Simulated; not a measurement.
# TePtSe monolayer, Janus: phonons and vibrational spectra, part 2 of 3

How does TePtSe monolayer, Janus vibrate, and is this structure a minimum?

DFT PBEsol, scalar-relativistic, plane waves, PAW.

So far. Step 4 (Relaxing to small forces for the phonons): The largest force component left is 0.19 meV/Å, within the tolerances set.

## 5. Linear response at the zone centre

The zone centre comes first: it holds the modes that light can see, as far as symmetry allows. The response to a homogeneous field gives the Born charges and the dielectric tensor, and its change with displacement the Raman tensors.

input.yaml

```yaml
crystal:
  lattice:
    - [3.8405922581, 0.0, 0.0]
    - [-1.9202961291, 3.3260504611, 0.0]
    - [0.0, 0.0, 30.0]
  atoms:
    - { symbol: Pt, position: [0.0, 0.0, 0.3336110262] }
    - { symbol: Se, position: [0.3333333333, 0.6666666667, 0.3760500327] }
    - { symbol: Te, position: [0.6666666667, 0.3333333333, 0.2870056078] }
  periodic: [true, true, false]
kpoints:
  mp_grid: { grid: [9, 9, 1] }
hamiltonian:
  xc: pbesol
scf:
  occupations: { method: fixed }
output:
  eigenvalues: true
phonons:
  method: dfpt
  dielectric: true
  raman: true
```

Run with:

```sh
$ dft run input.yaml --threads 8 --pin off --max-ram 14336MiB --backend cpu --events-out ev --progress --plain --runs-dir out
```

Numbers of over 12 decimals in the logs are rounded to 6 here.

What it wrote:

```text
Warning: phonons.dielectric: true without phonons.rigid_motions: the static dielectric tensor ε⁰ will be withheld (ε∞, Z* and the rows of modes are given); for a crystal or a slab, whose only rigid motions are the translations, set phonons.rigid_motions: translations
[...]
Crystal: 3 atoms, lattice volume = 383.220 Å³
Basis set: ecut = 420 eV, 7493 PW (Γ), exchange–correlation on 54×54×432 points (8 copies of the dense FFT grid, shifted against one another)
Bands: 30, of which v1, the nominal top of the filled ones, is band 25 counted from 1 (24 counted from 0)
Symmetry: 6 space group operations
k-points: 25 of 81 (irreducible under 2 space group operations, time reversal used)
[...]
SCF iter   1: F=—  HF=-24710.487771 eV  |F-HF|=—  |Δ(HF+E_count)|=         —  Δρ=1.98e-3  dr2=2.45e-2  ethr=1.77e-3  ⟨swp⟩=7.6  Hψ=3667  notcnv=0  defer=75
[...]
SCF iter  11: F=-24710.480870 eV  HF=-24710.480870 eV  |F-HF|=8.00e-11  |Δ(HF+E_count)|=  8.29e-10  Δρ=5.88e-8  dr2=3.83e-11  ethr=1.00e-12  ⟨swp⟩=29.9  Hψ=7636  notcnv=0
SCF 1 converged in 11 iterations: F = -24710.480870 eV  dr2 = 3.83e-11
[...]
NSCF: frozen V_eff on 2 k-points
DFPT response loops at Γ: preconditioner auto → none (the input reference at scf.mixing.eps_inf says where Resta's filter doesn't serve); β = 0.50; Broyden in place of MSR1
── the response to a field inside a basis, on 16×16×2 k-points: an SCF that follows is theirs, and a resumed run solves both again ──
Bands: 26, of which v1, the nominal top of the filled ones, is band 25 counted from 1 (24 counted from 0)
k-points: 136
[...]
Eigensolver: Dense (136 Hₖ)
SCF iter   1: F=—  HF=-24710.465834 eV  |F-HF|=—  |Δ(HF+E_count)|=         —  Δρ=9.83e-5  dr2=1.10e-5  ethr=1.00e-1
[...]
SCF iter   8: F=-24710.465837 eV  HF=-24710.465837 eV  |F-HF|=1.89e-10  |Δ(HF+E_count)|=   3.17e-9  Δρ=7.90e-8  dr2=3.67e-11  ethr=1.00e-12
SCF 1 converged in 8 iterations: F = -24710.465837 eV  dr2 = 3.67e-11
[...]
SCF converged after 11 iterations
Free energy (F): -24710.480870 eV
[...]
Internal energy: -24710.480870 eV  (E = F + TS)
E sigma→0 (E₀):  -24710.480870 eV
Fermi energy:    -5.243148 eV
[...]
--- Band table (eV; the first three rows and the last of 25) ---
  k-point 0: bands = [... 21 lower, -6.9556, -5.8394, -5.2431, -5.2431, -2.4358, -2.4358, -1.3501 (-1.3503°), -0.3730, ... 1 higher]
  k-point 1: bands = [... 21 lower, -7.2187, -5.7507, -5.4359, -5.3097, -3.3214, -2.6473, -0.9471 (-0.9477°), -0.0472, ... 1 higher]
  k-point 2: bands = [... 21 lower, -7.7125, -6.0685, -5.6657, -5.4486, -4.2164, -2.8795, -0.3552 (-0.3555°), -0.2657, ... 1 higher]
  k-point 24: bands = [... 21 lower, -7.9001, -7.1169, -6.8999, -5.7461, -4.1666, -3.3176, -0.0258 (-0.0258°), 0.7489, ... 1 higher]
  ° read free of the cell's end (the report's vacuum.weakly_bound_levels)
--- Phonons (Γ-DFPT): 6 representative perturbations + reference, on 25 of 81 k-points (Σ response iterations 26) ---
  k mesh reduced under 2 symmetry operations, with k and −k counted as one. Each operation leaves every solved perturbation unchanged. A smaller set is not considered because the run solves the response to a homogeneous field
  ASR residual: 7.911e-5 → 0.000e0 eV/Å²; symmetrization residual: 4.415e-5 eV/Å²
  ASR residual per site (eV/Å²): 7.91e-5 7.51e-5 5.91e-5
  Γ frequencies (cm⁻¹): 0.00 0.00 0.00 151.62 151.62 173.51 198.57 198.57 209.46
  ε∞ (high-frequency dielectric tensor):
        5.106674    -0.000000     0.000000
        0.000000     5.106674    -0.000000
        0.000000    -0.000000     1.172671
  α∞ (the layer's polarisability for a field applied outside it; Å, Gaussian; ε∞ is over the cell's 30.000 Å):
        9.803961    -0.000000     0.000000
        0.000000     9.803961    -0.000000
        0.000000    -0.000000     0.412222
  ε⁰ (static dielectric tensor): not given — the deck does not say what the cell's rigid motions are, and on a molecule in a box or a wire the rigid rotations would enter the sum over the modes at Γ. For a crystal or a slab, whose only rigid motions are the translations, set phonons.rigid_motions: translations.
  Born effective charges Z* (e; rows j = field, columns β = displacement):
    site 0:
         1.80161    0.00000    0.00000
         0.00000    1.80161   -0.00000
         0.00000   -0.00000   -0.04405
    site 1:
        -1.69510   -0.00000   -0.00000
        -0.00000   -1.69510    0.00000
        -0.00000    0.00000    0.01152
    site 2:
        -0.10650   -0.00000   -0.00000
        -0.00000   -0.10650    0.00000
        -0.00000    0.00000    0.03254
  Z* charge neutrality: 1.578e-3 e pre-enforcement
  solved inside a basis spanned on kpoints, on 16×16×2 k-points transformed towards the longest dipole: ε∞ is read to err by 2.0e-2, Z* by 2.0e-2 e (field_mesh: kpoints solves on kpoints); Z* is corrected for what the basis lacks
  Raman tensors (in the event stream and the table raman_tensors.tsv): an entry may err by 2.0e1 Å², one of the second-order susceptibility by 1.0e1 pm/V (basis, points and sum rule); their sum over the sites missed zero by 1.153e-3 Å² ahead of its enforcement
  optical modes at Γ without the LO–TO term, one row a degenerate level:
      ω (cm⁻¹)  modes    IR ((D/Å)²/amu)  static Raman (Å⁴/amu)  depolarisation
        151.62      2             0.5209              2697.2621           0.750
        173.51      1             0.0002                96.8751           0.104
        198.57      2             1.9298                 3.0128           0.750
        209.46      1             0.0003              2992.2399           0.127
```

Elapsed: 12 min, on 8 threads of Arm Neoverse V2, shared host; peak memory 4.1 GiB.

Numbers from this step:

| Item | Value |
| --- | --- |
| sum-rule residual before enforcement | 7.91e-5 eV/Å² |
| miss of the charge sum rule | 0.001578 e |
| estimated error of the dielectric tensor | 0.01964 |
| estimated error of the Born charges | 0.02012 e |
| point group | 3m |
| highest optical mode at the zone centre (no LO-TO term) | 209.5 cm⁻¹ |
| lowest optical zone-centre mode | 151.6 cm⁻¹ |
| largest Born charge (third of the trace) | 1.186 e |

Without the LO-TO term. Patterns of degenerate modes are one choice out of their space. Modes at Γ, with each element's share of the kinetic energy:

| mode | frequency (cm⁻¹) | symmetry | Pt % | Se % | Te % |
| --- | --- | --- | --- | --- | --- |
| 1 | 0.0 | acoustic | 49 | 20 | 32 |
| 2 | 0.0 | acoustic | 49 | 20 | 32 |
| 3 | 0.0 | acoustic | 49 | 20 | 32 |
| 4 | 151.6 | E | 2 | 47 | 51 |
| 5 | 151.6 | E | 2 | 47 | 51 |
| 6 | 173.5 | A1 | 10 | 26 | 63 |
| 7 | 198.6 | E | 49 | 33 | 17 |
| 8 | 198.6 | E | 49 | 33 | 17 |
| 9 | 209.5 | A1 | 41 | 54 | 5 |

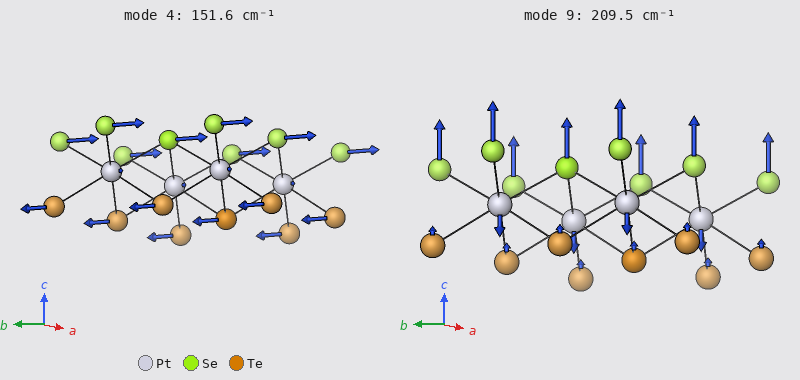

Displacement patterns of modes 4 and 9 at Γ; arrows are exaggerated. Some periodic images of atoms are drawn too.

High-frequency dielectric tensor, averaged over the cell of height 30.0 Å or as lengthened by the program, vacuum included. Tensor:

```
       x      y      z
x  5.107      0      0
y      0  5.107      0
z      0      0  1.173
```

Born charge (rows field, columns displacement) (e), principal values of the symmetric part by kind of site:

| atom | atoms with these values | low | middle | high | mean |
| --- | --- | --- | --- | --- | --- |
| Pt1 | 1 | -0.04 | 1.80 | 1.80 | 1.19 |
| Se2 | 1 | -1.70 | -1.70 | 0.01 | -1.13 |
| Te3 | 1 | -0.11 | -0.11 | 0.03 | -0.06 |

In full for Te3:

```
-0.11  0.00  0.00
 0.00 -0.11  0.00
 0.00  0.00  0.03
```

Transverse modes. Lines of the infrared spectrum (strongest = 100):

```
position (cm⁻¹)  label  relative intensity
            152      E                  27
            174     A1                 0.0
            199      E                 100
            210     A1                 0.0
```

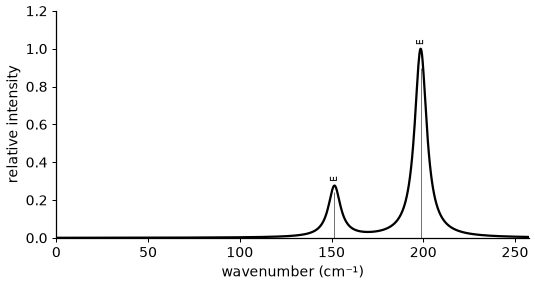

The infrared spectrum, broadened with Lorentzians of width 8 cm⁻¹; bars mark the lines.

Activity x (w_L - w)^4 (n + 1)/w, 532 nm, 300 K; the tensors are static ones, while 532 nm light lies above the computed direct gap, where resonance would change the heights. Raman lines, with heights relative to the strongest:

```
position (cm⁻¹)  label  relative intensity
            152      E                 100
            174     A1                 2.9
            199      E                 0.1
            210     A1                  65
```

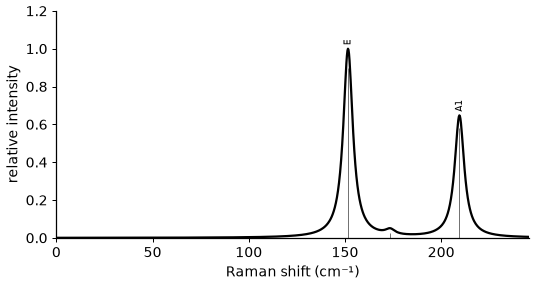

The Raman spectrum, broadened with Lorentzians of width 6 cm⁻¹; bars mark the lines.

Before it was imposed, the acoustic sum rule was missed by 7.9e-5 eV/Å² and the charge sum rule by 0.0016 e. Small misses are needed for a sound result but don't prove that mesh and cutoff are converged. The lowest optical mode is real, 152 cm⁻¹.

## 6. Response at finite wavevector

Stability and thermal properties need the whole zone. Linear response on a 3×3×1 q mesh gives force constants as far as a supercell of that size would, and the tensors from the zone-centre run are typed in so that the long-range dipole term is interpolated apart.

input.yaml, the sections that differ from step 5:

```yaml
phonons:
  method: dfpt
  qmesh: [3, 3, 1]
  temperatures: { t_max: 1000, t_step: 50 }
  qpath:
    path:
      - [0.0, 0.0, 0.0]
      - [0.5, 0.0, 0.0]
      - [0.33333333, 0.33333333, 0.0]
      - [0.0, 0.0, 0.0]
    npoints: 10
  isolated: true
  non_analytic_term:
    high_frequency_dielectric_tensor: [[5.1067, 0.0, 0.0], [0.0, 5.1067, 0.0], [0.0, 0.0, 1.1727]]
    born_effective_charges:
      - { species: Pt, tensor: [[1.8016, 0.0, 0.0], [0.0, 1.8016, 0.0], [0.0, 0.0, -0.0441]] }
      - { species: Se, tensor: [[-1.6951, 0.0, 0.0], [0.0, -1.6951, 0.0], [0.0, 0.0, 0.0115]] }
      - { species: Te, tensor: [[-0.1065, 0.0, 0.0], [0.0, -0.1065, 0.0], [0.0, 0.0, 0.0325]] }
    source: "zone-centre run at this cell"
# crystal, kpoints, hamiltonian, scf, output: as in step 5
```

What it wrote:

```text
Warning: phonons: the dynamical matrix that this run interpolates holds no multipole term above the dipole-dipole one, and a site of this crystal is no centre of inversion, so its interpolated transverse optical and acoustic branches and sound speeds can stay off near Gamma, and the density of states and the thermodynamics with them. What a run solves at a wave vector of phonons.qpoints, Gamma apart, where the deck admits one, is free of this, and under fd what a larger phonons.supercell samples
[...]
Crystal: 3 atoms, lattice volume = 383.220 Å³
Basis set: ecut = 420 eV, 7493 PW (Γ), exchange–correlation on 54×54×432 points (8 copies of the dense FFT grid, shifted against one another)
Bands: 30, of which v1, the nominal top of the filled ones, is band 25 counted from 1 (24 counted from 0)
Symmetry: 6 space group operations
k-points: 12 of 81 (time reversal used)
[...]
SCF iter   1: F=—  HF=-24710.489617 eV  |F-HF|=—  |Δ(HF+E_count)|=         —  Δρ=1.98e-3  dr2=2.44e-2  ethr=1.77e-3  ⟨swp⟩=7.4  Hψ=1729  notcnv=0  defer=36
[...]
SCF iter  13: F=-24710.480870 eV  HF=-24710.480870 eV  |F-HF|=7.28e-12  |Δ(HF+E_count)|=  7.28e-12  Δρ=1.65e-8  dr2=3.88e-12  ethr=1.00e-12  ⟨swp⟩=7.2  Hψ=1795  notcnv=0
SCF 1 converged in 13 iterations: F = -24710.480870 eV  dr2 = 3.88e-12
[...]
DFPT response loops at q = (0, 0, 0) (fractional): preconditioner auto → none (the input reference at scf.mixing.eps_inf says where Resta's filter doesn't serve); β = 0.50; Broyden in place of MSR1
[...]
SCF converged after 13 iterations
Free energy (F): -24710.480870 eV
[...]
Internal energy: -24710.480870 eV  (E = F + TS)
E sigma→0 (E₀):  -24710.480870 eV
Fermi energy:    -5.243146 eV
[...]
--- Band table (eV; the first three rows and the last of 12) ---
  k-point 0: bands = [... 21 lower, -6.9556, -5.8394, -5.2431, -5.2431, -2.4358, -2.4358, -1.3501 (-1.3503°), -0.3730, ... 1 higher]
  k-point 1: bands = [... 21 lower, -7.2187, -5.7507, -5.4359, -5.3097, -3.3214, -2.6473, -0.9471 (-0.9477°), -0.0472, ... 1 higher]
  k-point 2: bands = [... 21 lower, -7.7125, -6.0685, -5.6657, -5.4486, -4.2164, -2.8795, -0.3552 (-0.3555°), -0.2657, ... 1 higher]
  k-point 11: bands = [... 21 lower, -8.2714, -7.5976, -6.7081, -6.5284, -4.2191, -3.4367, -0.1428, 1.6209, ... 1 higher]
  ° read free of the cell's end (the report's vacuum.weakly_bound_levels)
--- Phonons (Γ-DFPT): 6 representative perturbations + reference (Σ response iterations 27) ---
  ASR residual: 5.293e-5 → 0.000e0 eV/Å²; symmetrization residual: 4.545e-5 eV/Å²
  ASR residual per site (eV/Å²): 5.29e-5 1.44e-5 4.56e-5
  Γ frequencies (cm⁻¹): 0.00 0.00 0.00 151.62 151.62 173.51 198.57 198.57 209.46
--- Phonons (arbitrary-q DFPT): 3 irreducible q on the 3×3×1 mesh ---
  q = [0.0000, 0.0000, 0.0000] (star 1, of the zone-centre solve; hermiticity 5.98e-6, symmetrization 1.47e-10): -0.00 0.00 0.00 151.62 151.62 173.51 198.57 198.57 209.46
  q = [0.0000, 0.3333, 0.0000] (star 6, 9 solved perturbations on 45 of 81 k-point pairs; hermiticity 2.12e-6, symmetrization 5.05e-10): 47.03 67.01 103.45 151.58 164.81 179.88 190.34 192.65 201.17
  q = [0.3333, 0.3333, 0.0000] (star 2, 6 solved perturbations in 192 linear systems a pass and spin channel, the states on 45 of 81 k-point pairs; hermiticity 2.02e-6, symmetrization 9.15e-7): 64.68 111.38 117.87 157.17 157.53 179.12 181.26 189.72 194.33
  sum rule: each row above includes the acoustic sum rule's correction from the zone centre's row sums; it moved no ω² by more than (0.31 cm⁻¹)²
  mesh force constants: q→R imaginary residual 0.00e0; ASR residual 5.293e-5 → 0.000e0 eV/Å²; symmetrization residual 1.776e-14 eV/Å²
  interpolated dispersion: 31 rows × 9 modes
  density of states and harmonic sums: on the 21×21×1 q-mesh, interpolated from the force constants of a 3×3×1 supercell (with the dipole–dipole term of supplied tensors)
  largest difference from the sums on the solved wave vectors: F 7.00e-2 eV, S 8.76e-5 and C_V 1.76e-5 eV/K
  zero-point energy: 0.079909 eV/cell   skipped modes (ω ≤ 0): 10, of them read as no rigid motion or as one in doubt: 7 (1.224e-1 modes/cell left out, lowest -10.59 cm⁻¹)   left out of the sums: 1.44e-2 of the cell's modes: C_V's classical limit lies that fraction below 3 k_B per atom; for a crystal, a wire or a layer, F and S can be off by more, and a phonons.interpolated_qmesh denser along its periods is the remedy for the sampling
```

The job ended after 2.4 min (8 threads; peak memory 2.2 GiB; 18 min of CPU time).

Numbers from this step:

| Property | Result |
| --- | --- |
| sum-rule residual before enforcement | 5.29e-5 eV/Å² |
| lowest frequency on the path | -10.66 cm⁻¹ |
| highest frequency on the path or at a solved wavevector | 209.5 cm⁻¹ |
| lowest mode on the q mesh (acoustic modes at Γ apart) | 47.03 cm⁻¹ |

Frequencies (cm⁻¹) solved at each irreducible wavevector; negative means imaginary. Frequencies by wavevector, by row:

```csv
q in reciprocal lattice units,star,mode 1,mode 2,mode 3,mode 4,mode 5,mode 6,mode 7,mode 8,mode 9
0 0 0,1,0,0,0,151.6,151.6,173.5,198.6,198.6,209.5
0 0.3333 0,6,47,67,103.5,151.6,164.8,179.9,190.3,192.7,201.2
0.3333 0.3333 0,2,64.7,111.4,117.9,157.2,157.5,179.1,181.3,189.7,194.3
```

Interpolated from a 3×3×1 q mesh, with the LO-TO term (at Γ the limit along the path; where Γ stands inside the path, tables give the limit on arrival). Phonon branches along the path, in cm⁻¹:

```csv
point,branch 1,branch 2,branch 3,branch 4,branch 5,branch 6,branch 7,branch 8,branch 9
Γ,0,0,0,152,152,174,199,199,210
M,72,86,125,144,156,174,188,194,202
K,65,111,118,157,158,179,181,190,194
Γ,0,0,0,152,152,174,199,199,210
```

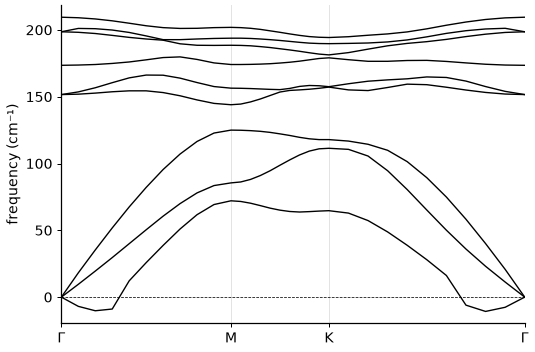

Phonon branches along the path.

The phonon density of states has structure finer than the step of the table below, so its rows give means over 10 cm⁻¹, whole bins alone (the curve runs from -11 to 209 cm⁻¹). Peaks (cm⁻¹: height): 63.0: 0.0642, 155.0: 0.200, 177.0: 0.252, 193.0: 0.279, 201.0: 0.195.

Tetrahedra on a 21×21×1 mesh, mean over bins of 2 cm-1. Interpolated from a 3×3×1 q mesh. Phonon density of states against wavenumber; means over each step:

```csv
wavenumber (cm⁻¹),phonon density of states (1/cm⁻¹/cell)
0,0.00382
10,0.00631
20,0.0119
30,0.0160
40,0.0202
50,0.0257
60,0.0418
70,0.0278
80,0.0231
90,0.0267
100,0.0238
110,0.0269
120,0.0350
130,0.00117
140,0.00194
150,0.0631
160,0.120
170,0.0314
180,0.0924
190,0.156
200,0.121
```

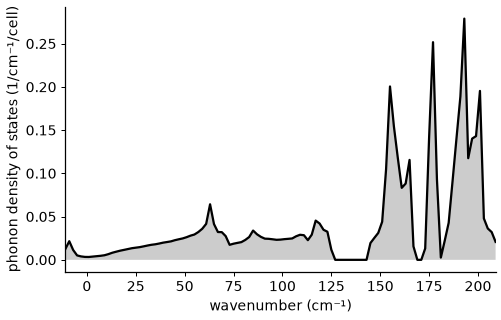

Phonon density of states, plotted against wavenumber.

(Continued in part 3 of 3.)

[Logs are printed without paths, hosts, clocks, repeated set-up lines and the standing remarks that a program may print on its own settings, such as how far it seeks lower states.]

[Hosts, paths, dates, database ids (printed as entryN), source tags and the programs' standing remarks are cut or masked in the printed files.]
